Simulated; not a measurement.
Si$_{19}$O$_{15}$ (interface cell)

Si$_{19}$O$_{15}$ (interface cell), 68 atoms, a = 7.68 Å, b = 7.68 Å, c = 19.87 Å, α = 101.81°, β = 89.90°, γ = 90.00°.

Computed with DFT PBE, scalar-relativistic, plane waves, PAW.

Question: What can the converged valence pseudo-density and electron localisation function tell about the bonding?

Answer: Si–Si (2.32 Å): ρ at the midpoint is about 0.6 e/Å³; the ELF peaks at about 0.95 between the atoms (localised, covalent bonding).
Si–O (1.67 Å): ρ at the midpoint is about 1.1 e/Å³; the ELF peaks at about 0.85 between the atoms: a polar covalent bond.
Si–Si (2.36 Å): the density is about 0.57 e/Å³ at the midpoint; the ELF peaks at about 0.95 between the atoms, as expected for a shared electron pair.
Si–Si (2.38 Å): ρ is about 0.54 e/Å³ halfway; the ELF peaks at about 0.95 between the atoms, as expected for a shared electron pair.

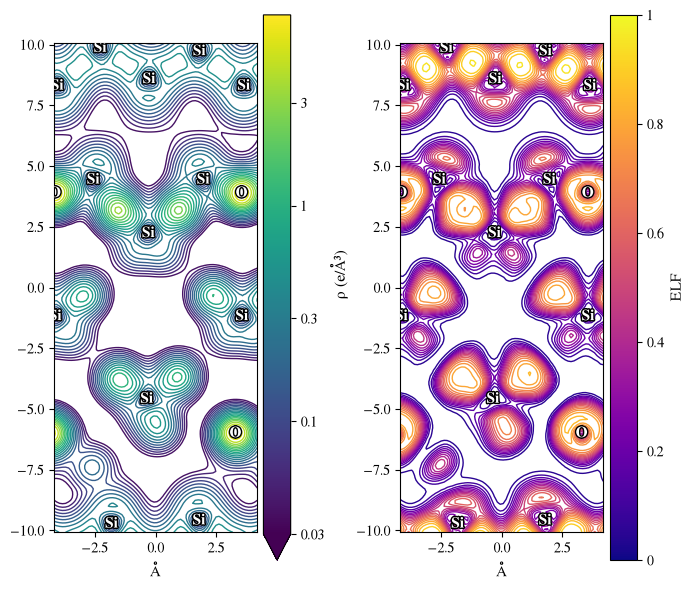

Computed valence pseudo-density and electron localisation function on the (100) plane of the calculation cell, in this order. Atoms just off the plane (O, 0.5 Å away) can leave unmarked features too.

Timing: the PBE single point behind this (68 atoms in its input) needed 11 min of wall time on 8 threads of Intel Xeon at 2.7 GHz, with a peak memory of 8.4 GiB. Launch command: `dft run input.yaml --threads 8 --pin off --max-ram 32768MiB --backend cpu --events-out ev --progress --plain --runs-dir out`. The host was shared with other jobs. The program was a development build.
